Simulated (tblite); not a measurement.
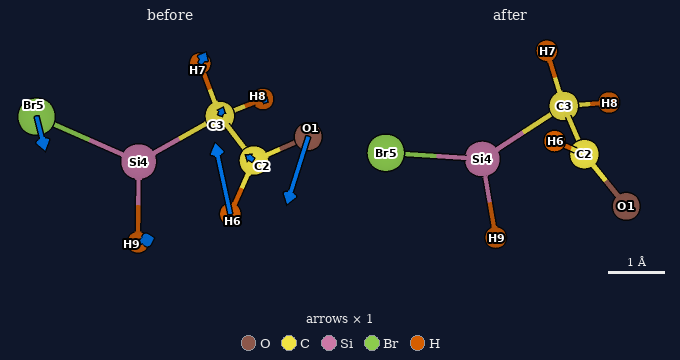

The structure of C$_{2}$H$_{4}$BrOSi (multiplicity 2) before (left) and after (right) a relaxation, at one scale. The blue arrows give the displacements, at their true length.

The picture is a ball-and-stick view, seen at a tilt.

Theory: GFN2-xTB geometry optimisation, gas phase (tblite). 

**What changed between the two?**

Over 88 geometry steps the energy falls by 10.3 kcal/mol. The largest move after the best rigid fit is that of H6, 1.50 Å. Largest moves by element: H 1.50 Å, O 1.46 Å, Br 0.77 Å, C 0.21 Å, Si 0.08 Å. Some distances before and after: C3–Si4 1.841 → 1.918 Å, C2–C3 1.527 → 1.480 Å, C3–H7 1.118 → 1.088 Å, C3–H8 1.111 → 1.088 Å. Bond angles that change, for instance: C2–C3–Si4 113.3° → 102.6°, C2–C3–H7 104.4° → 112.3°, C3–C2–H6 120.1° → 114.1°. Among other motions, groups turn about C2–C3 by about 85°, C3–Si4 by about 30°.

The GFN2-xTB geometry optimisation behind this (9 atoms in its input) needed 0.33 s of wall time on one thread of Arm Neoverse V2, with a peak memory of 0.23 GiB. The host was shared with other jobs, which can slow a run.
